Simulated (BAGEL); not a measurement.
# One shape, several levels: CH5BN2 (SMILES N#C[BH2-][NH3+])

We compute a comparison of 3 runs (HF/STO-3G, HF/3-21G, HF/6-31G*) of CH5BN2. 

Program for the calculation: BAGEL 1.2.2.

3 further runs of the same task are left out: 2 that didn't finish, 1 set aside as unsound or not needed.

## 1. Starting point

CH5BN2: 9 atoms, total charge 0, spin state singlet. SMILES: `N#C[BH2-][NH3+]`. The N4–H9 distance was set to 1.522 Å, away from the relaxed value. At this shape a bond of the SMILES string is far longer than usual.

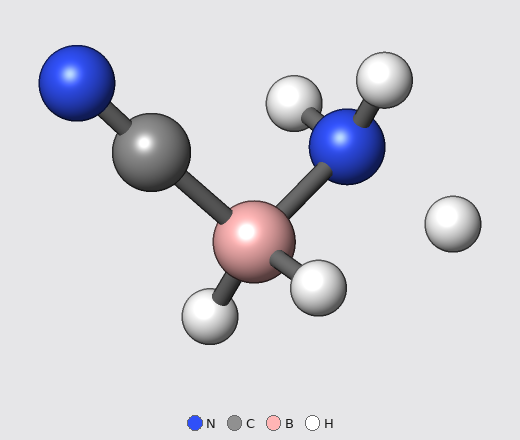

Viewed from a chosen angle; nitrogen blue, carbon grey, boron pink, hydrogen white.

## 2. The energy at HF/STO-3G (density fitting with qzvpp-jkfit) (run 1)

Contents of calc.json:

```json
{ "bagel" : [

{
  "title" : "molecule",
  "basis" : "sto-3g",
  "df_basis" : "qzvpp-jkfit",
  "angstrom" : true,
  "geometry" : [
    { "atom" : "N", "xyz" : [       2.452975,      -1.433779,      -1.299339 ] },
    { "atom" : "C", "xyz" : [       1.719955,      -0.655859,      -0.875149 ] },
    { "atom" : "B", "xyz" : [       0.698865,       0.354631,      -0.292349 ] },
    { "atom" : "N", "xyz" : [      -0.565115,      -0.584589,       0.209741 ] },
    { "atom" : "H", "xyz" : [       0.274025,       1.088241,      -1.127789 ] },
    { "atom" : "H", "xyz" : [       1.122825,       0.908211,       0.672161 ] },
    { "atom" : "H", "xyz" : [      -0.227285,      -1.240939,       0.906961 ] },
    { "atom" : "H", "xyz" : [      -0.929695,      -1.095049,      -0.588739 ] },
    { "atom" : "H", "xyz" : [      -1.650910,       0.300020,       0.805560 ] }
  ]
},

{
  "title" : "hf"
},

{
  "title" : "print",
  "file" : "orbitals.molden",
  "orbitals" : true
}

]}
```

Started as:

```bash
$ BAGEL_NUM_THREADS=1 BAGEL calc.json > calc.out
```

What it wrote:

```text
* using 1 threads per process

  ===============================================================
  ===============================================================

  *** Geometry ***

  { "atom" : "N", "xyz" : [      4.635451,     -2.709450,     -2.455395 ] },
  { "atom" : "C", "xyz" : [      3.250244,     -1.239394,     -1.653792 ] },
  { "atom" : "B", "xyz" : [      1.320663,      0.670155,     -0.552460 ] },
  { "atom" : "N", "xyz" : [     -1.067913,     -1.104713,      0.396353 ] },
  { "atom" : "H", "xyz" : [      0.517832,      2.056477,     -2.131212 ] },
  { "atom" : "H", "xyz" : [      2.121832,      1.716270,      1.270200 ] },
  { "atom" : "H", "xyz" : [     -0.429506,     -2.345035,      1.713908 ] },
  { "atom" : "H", "xyz" : [     -1.756869,     -2.069343,     -1.112555 ] },
  { "atom" : "H", "xyz" : [     -3.119768,      0.566956,      1.522288 ] },

  Number of auxiliary basis functions:      394

  Since a DF basis is specified, we compute 2- and 3-index integrals:
    o Being stored without compression. Storage requirement is 0.002 GB

  Number of basis functions:       25
  Number of electrons      :       30

    * METHOD: MOLECULE                             0.14

  *** RHF ***

  === Nuclear Repulsion ===
    97.9585393782

      * DIIS with orbital gradients will be used.

  === RHF iteration (sto-3g) ===
      0       -171.95211084          0.02550468           0.01
      1       -171.99941592          0.02181267           0.01
      2       -172.05803911          0.00226350           0.01
      3       -172.05949140          0.00055287           0.01
      4       -172.05955902          0.00018099           0.01
      5       -172.05956959          0.00005499           0.01
      6       -172.05957098          0.00002879           0.01
      7       -172.05957148          0.00001037           0.01
      8       -172.05957152          0.00000375           0.01
      9       -172.05957153          0.00000120           0.01
     10       -172.05957153          0.00000043           0.01
     11       -172.05957153          0.00000015           0.01
     12       -172.05957153          0.00000004           0.01
     13       -172.05957153          0.00000002           0.01
     14       -172.05957153          0.00000001           0.01
     15       -172.05957153          0.00000000           0.01
    * SCF iteration converged.

    * Permanent dipole moment:
           (    2.771037,     0.289523,    -1.277521) a.u.

    * METHOD: HF                                   0.17

    * METHOD: PRINT                                0.00

  ===============================================================
```

Run time: 0.54 s. Hardware: 1 thread of Intel Xeon Platinum 8259CL at 2.50GHz (Skylake/Cascade Lake), shared host; peak memory 0.081 GiB.

## 3. A single-point energy at HF/3-21G (density fitting with qzvpp-jkfit) (run 2)

Contents of input.json:

```json
{ "bagel" : [

{
  "title" : "molecule",
  "basis" : "3-21g",
  "df_basis" : "qzvpp-jkfit",
  "angstrom" : true,
  "geometry" : [
    { "atom" : "N", "xyz" : [    2.452975,   -1.433779,   -1.299339 ] },
    { "atom" : "C", "xyz" : [    1.719955,   -0.655859,   -0.875149 ] },
    { "atom" : "B", "xyz" : [    0.698865,    0.354631,   -0.292349 ] },
    { "atom" : "N", "xyz" : [   -0.565115,   -0.584589,    0.209741 ] },
    { "atom" : "H", "xyz" : [    0.274025,    1.088241,   -1.127789 ] },
    { "atom" : "H", "xyz" : [    1.122825,    0.908211,    0.672161 ] },
    { "atom" : "H", "xyz" : [   -0.227285,   -1.240939,    0.906961 ] },
    { "atom" : "H", "xyz" : [   -0.929695,   -1.095049,   -0.588739 ] },
    { "atom" : "H", "xyz" : [   -1.650910,    0.300020,    0.805560 ] }
  ]
},
{ "title" : "hf" },
{ "title" : "print", "file" : "orbitals.molden", "orbitals" : true }

]}
```

Started as:

```bash
$ BAGEL_NUM_THREADS=1 BAGEL input.json > input.out
```

What it wrote:

```text
* using 1 threads per process

  ===============================================================
  ===============================================================

  *** Geometry ***

  { "atom" : "N", "xyz" : [      4.635451,     -2.709450,     -2.455395 ] },
  { "atom" : "C", "xyz" : [      3.250244,     -1.239394,     -1.653792 ] },
  { "atom" : "B", "xyz" : [      1.320663,      0.670155,     -0.552460 ] },
  { "atom" : "N", "xyz" : [     -1.067913,     -1.104713,      0.396353 ] },
  { "atom" : "H", "xyz" : [      0.517832,      2.056477,     -2.131212 ] },
  { "atom" : "H", "xyz" : [      2.121832,      1.716270,      1.270200 ] },
  { "atom" : "H", "xyz" : [     -0.429506,     -2.345035,      1.713908 ] },
  { "atom" : "H", "xyz" : [     -1.756869,     -2.069343,     -1.112555 ] },
  { "atom" : "H", "xyz" : [     -3.119768,      0.566956,      1.522288 ] },

  Number of auxiliary basis functions:      394

  Since a DF basis is specified, we compute 2- and 3-index integrals:
    o Being stored without compression. Storage requirement is 0.007 GB

  Number of basis functions:       46
  Number of electrons      :       30

    * METHOD: MOLECULE                             0.14

  *** RHF ***

  === Nuclear Repulsion ===
    97.9585393782

      * DIIS with orbital gradients will be used.

  === RHF iteration (3-21g) ===
      0       -173.17722773          0.02726441           0.02
      1       -173.26635148          0.02028347           0.02
      2       -173.32074335          0.00350328           0.02
      3       -173.32354709          0.00140560           0.02
      4       -173.32392125          0.00035717           0.02
      5       -173.32395473          0.00010040           0.02
      6       -173.32395935          0.00003976           0.02
      7       -173.32396025          0.00001940           0.02
      8       -173.32396049          0.00001254           0.02
      9       -173.32396055          0.00000672           0.02
     10       -173.32396057          0.00000251           0.02
     11       -173.32396058          0.00000065           0.02
     12       -173.32396058          0.00000016           0.02
     13       -173.32396058          0.00000006           0.02
     14       -173.32396058          0.00000003           0.02
     15       -173.32396058          0.00000002           0.02
     16       -173.32396058          0.00000001           0.02
    * SCF iteration converged.

    * Permanent dipole moment:
           (    2.829268,     0.195336,    -1.314568) a.u.

    * METHOD: HF                                   0.47

    * METHOD: PRINT                                0.01

  ===============================================================
```

Run time: 0.85 s. Hardware: 1 thread of Intel Xeon Platinum 8259CL at 2.50GHz (Skylake/Cascade Lake), shared host; peak memory 0.081 GiB.

## 4. A single-point energy at HF/6-31G(d) (density fitting with qzvpp-jkfit, spherical functions) (run 3)

Changes to input.json since step 3:

```diff
@@ -4,3 +4,3 @@
   "title" : "molecule",
-  "basis" : "3-21g",
+  "basis" : "6-31gs.json",
   "df_basis" : "qzvpp-jkfit",
```

The basis set 6-31G* is read from a file made from the Basis Set Exchange's data (not shown).

Started as:

```bash
$ BAGEL_NUM_THREADS=1 BAGEL input.json > input.out
```

What it wrote:

```text
* using 1 threads per process

  ===============================================================
  ===============================================================

  *** Geometry ***

  { "atom" : "N", "xyz" : [      4.635451,     -2.709450,     -2.455395 ] },
  { "atom" : "C", "xyz" : [      3.250244,     -1.239394,     -1.653792 ] },
  { "atom" : "B", "xyz" : [      1.320663,      0.670155,     -0.552460 ] },
  { "atom" : "N", "xyz" : [     -1.067913,     -1.104713,      0.396353 ] },
  { "atom" : "H", "xyz" : [      0.517832,      2.056477,     -2.131212 ] },
  { "atom" : "H", "xyz" : [      2.121832,      1.716270,      1.270200 ] },
  { "atom" : "H", "xyz" : [     -0.429506,     -2.345035,      1.713908 ] },
  { "atom" : "H", "xyz" : [     -1.756869,     -2.069343,     -1.112555 ] },
  { "atom" : "H", "xyz" : [     -3.119768,      0.566956,      1.522288 ] },

  Number of auxiliary basis functions:      394

  Since a DF basis is specified, we compute 2- and 3-index integrals:
    o Being stored without compression. Storage requirement is 0.014 GB

  Number of basis functions:       66
  Number of electrons      :       30

    * METHOD: MOLECULE                             0.20

  *** RHF ***

  === Nuclear Repulsion ===
    97.9585393782

      * DIIS with orbital gradients will be used.

  === RHF iteration (6-31gs.json) ===
      0       -174.05109119          0.02446722           0.03
      1       -174.19481824          0.01747634           0.03
      2       -174.27397922          0.00310532           0.03
      3       -174.27738847          0.00136276           0.03
      4       -174.27798854          0.00031500           0.03
      5       -174.27803211          0.00010034           0.03
      6       -174.27803958          0.00003702           0.03
      7       -174.27804086          0.00001313           0.03
      8       -174.27804103          0.00000835           0.03
      9       -174.27804108          0.00000505           0.03
     10       -174.27804111          0.00000184           0.03
     11       -174.27804111          0.00000065           0.03
     12       -174.27804111          0.00000019           0.03
     13       -174.27804111          0.00000006           0.03
     14       -174.27804111          0.00000003           0.03
     15       -174.27804111          0.00000002           0.03
     16       -174.27804111          0.00000001           0.03
    * SCF iteration converged.

    * Permanent dipole moment:
           (    2.811798,     0.067571,    -1.319155) a.u.

    * METHOD: HF                                   0.61

    * METHOD: PRINT                                0.01

  ===============================================================
```

It took 1 s on 1 thread of Intel Xeon Platinum 8259CL at 2.50GHz (Skylake/Cascade Lake), shared host; peak memory 0.081 GiB.

## 5. Overview of the runs

| run | level | energy (Eh) | dipole moment (D) | HOMO energy (eV) | LUMO energy (eV) | wall time |
| --- | --- | --- | --- | --- | --- | --- |
| 1 | HF/STO-3G (density fitting with qzvpp-jkfit) | -172.059572 | 7.79 | -9.09 | 4.75 | 0.54 s |
| 2 | HF/3-21G (density fitting with qzvpp-jkfit) | -173.323961 | 7.95 | -10.94 | 1.41 | 0.85 s |
| 3 | HF/6-31G* (density fitting with qzvpp-jkfit, spherical functions) | -174.278041 | 7.90 | -11.07 | 0.98 | 1 s |

## 6. Outcome

```
            quantity          value
 run 3: total energy  -174.27804 Eh
run 3: dipole moment         7.90 D
  run 3: HOMO energy      -11.07 eV
  run 3: LUMO energy        0.98 eV
run 3: HOMO–LUMO gap       12.05 eV
```

**Reading.** The dipole moment (its size) runs from 7.79 D (HF/STO-3G) to 7.95 D (HF/3-21G). The HOMO–LUMO gap runs from 12.05 eV (HF/6-31G*) to 13.84 eV (HF/STO-3G). In run 1 the basis is minimal, so the values are rough. All runs together took 2.4 s, the longest 1 s.
